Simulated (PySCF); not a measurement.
**C₃H₇PSi: NMR shielding calculation**

- system: C₃H₇PSi
- method: GIAO WP04/pcSseg-2 NMR shielding, non-relativistic, gas phase (PySCF 2.14.0)

The geometry comes from this level: PBE0-D3(BJ)/def2-SVP. Figures and captions count atoms from 1; the log counts them from 0 in places.

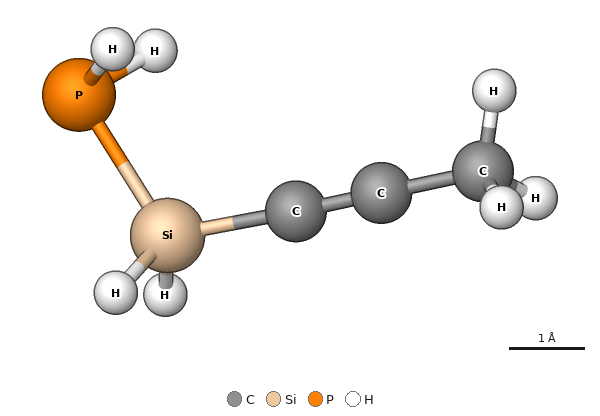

Fig. 1: The structure as given in the input (ball-and-stick view, seen at a tilt).

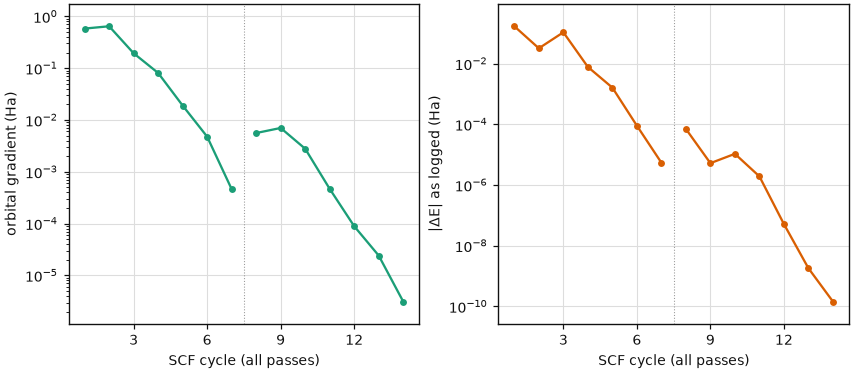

Fig. 2: Convergence of the self-consistent field: orbital gradient and size of the energy change against the SCF cycle. The dotted line marks the change from a coarse to the final integration grid. The first 7 cycles use a coarse grid, the final grid takes over at cycle 8, and the field converges after 14 cycles in all.

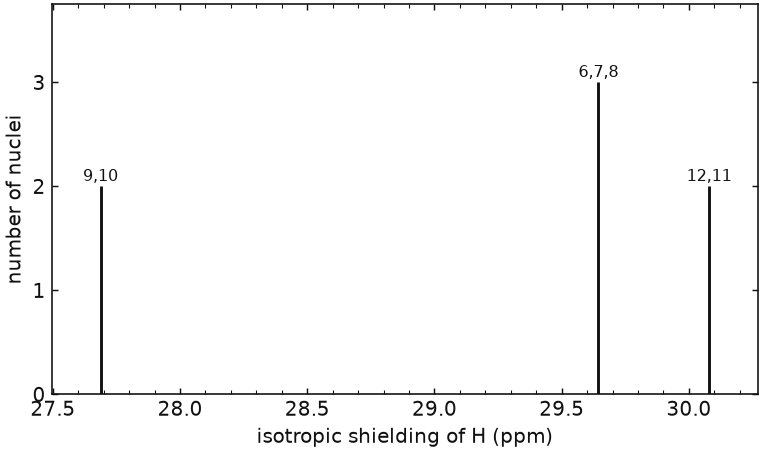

Fig. 3: Isotropic shieldings of the hydrogen nuclei in this fixed geometry, labelled by atom number; shielding grows to the right, so chemical shift grows to the left. The least shielded is H9 (27.7 ppm), the most shielded H11 (30.1 ppm).

The input and output of the run follow.

**The input**
```
{"job": {"kind": "nmr", "xc": "WP04", "basis": "pcSseg-2", "pop": false}, "charge": 0, "multiplicity": 1}
C      2.508702     0.392430    -0.283675
C      1.147755     0.081596     0.110103
C      0.004109    -0.179733     0.444231
Si    -1.721628    -0.551242     0.903745
P     -3.229650     0.241139    -0.590169
H      2.524160     1.024739    -1.185251
H      3.036565     0.932258     0.517951
H      3.074930    -0.525676    -0.503391
H     -1.915245    -2.028858     0.995369
H     -2.038110     0.060674     2.228420
H     -2.504319    -0.260513    -1.713621
H     -2.612585     1.528386    -0.653605
```

The first line tells a small driver script what to run in PySCF; the rest is the geometry in Å.

Command:
```bash
OMP_NUM_THREADS=1 python <driver script> task.json out
```

**What the program printed**
```
coarse grid: 10848 points
cycle   1  E = -759.1763150466  dE =  1.708e-01  |g| = 5.816e-01  |ddm| = 3.016e+00
cycle   2  E = -759.1442382357  dE =  3.208e-02  |g| = 6.446e-01  |ddm| = 1.479e+00
cycle   3  E = -759.2522575360  dE = -1.080e-01  |g| = 1.943e-01  |ddm| = 8.839e-01
cycle   4  E = -759.2600618267  dE = -7.804e-03  |g| = 8.086e-02  |ddm| = 1.964e-01
cycle   5  E = -759.2616804426  dE = -1.619e-03  |g| = 1.902e-02  |ddm| = 7.425e-02
cycle   6  E = -759.2617706389  dE = -9.020e-05  |g| = 4.767e-03  |ddm| = 2.443e-02
cycle   7  E = -759.2617760739  dE = -5.435e-06  |g| = 4.629e-04  |ddm| = 5.866e-03
final grid: 95080 points
cycle   8  E = -759.2776929238  dE = -7.037e-05  |g| = 5.604e-03  |ddm| = 7.081e-02
cycle   9  E = -759.2776876872  dE =  5.237e-06  |g| = 7.020e-03  |ddm| = 1.007e-02
cycle  10  E = -759.2776983321  dE = -1.064e-05  |g| = 2.789e-03  |ddm| = 6.033e-03
cycle  11  E = -759.2777002532  dE = -1.921e-06  |g| = 4.689e-04  |ddm| = 2.487e-03
cycle  12  E = -759.2777003047  dE = -5.145e-08  |g| = 8.919e-05  |ddm| = 5.471e-04
cycle  13  E = -759.2777003065  dE = -1.801e-09  |g| = 2.418e-05  |ddm| = 1.946e-04
cycle  14  E = -759.2777003066  dE = -1.437e-10  |g| = 3.134e-06  |ddm| = 3.407e-05
converged SCF energy = -759.2777003066

GIAO shielding tensors (ppm)
atom      isotropic    diamagn.    paramagn.     s11        s22        s33       span
  0 C      164.002     238.507     -74.504    154.870    155.138    181.998     27.128
  1 C       61.171     269.588    -208.417    -36.566    -32.410    252.489    289.055
  2 C       92.859     272.522    -179.663      0.136      9.517    268.926    268.790
  3 Si     394.128     881.511    -487.383    360.382    402.731    419.270     58.888
  4 P      514.261     969.139    -454.878    480.790    507.917    554.076     73.286
  5 H       29.636      29.400       0.236     25.124     28.239     35.544     10.420
  6 H       29.644      27.900       1.743     25.191     27.923     35.817     10.627
  7 H       29.655      28.247       1.407     25.214     27.942     35.808     10.594
  8 H       27.687      29.912      -2.225     24.189     26.497     32.375      8.187
  9 H       27.688      29.732      -2.045     24.194     26.492     32.376      8.182
 10 H       30.085      32.583      -2.499     26.450     27.788     36.016      9.567
 11 H       30.075      32.398      -2.323     26.447     27.778     36.000      9.554
```

**Results in brief**

- outcome: converged
- total energy: −759.277700 hartree
- HOMO: −8.28 eV
- LUMO: −2.06 eV
- dipole moment: 2.10 D
- isotropic shielding, C: 61.2 to 164.0 ppm
- isotropic shielding, Si: 394.1 ppm
- isotropic shielding, P: 514.3 ppm
- isotropic shielding, H: 27.7 to 30.1 ppm
- hardware: 1 CPU thread, shared host
- wall time: 66 s
- peak memory: 1 GiB

Hardware: one thread of Arm Neoverse N1. The machine was shared with other jobs.
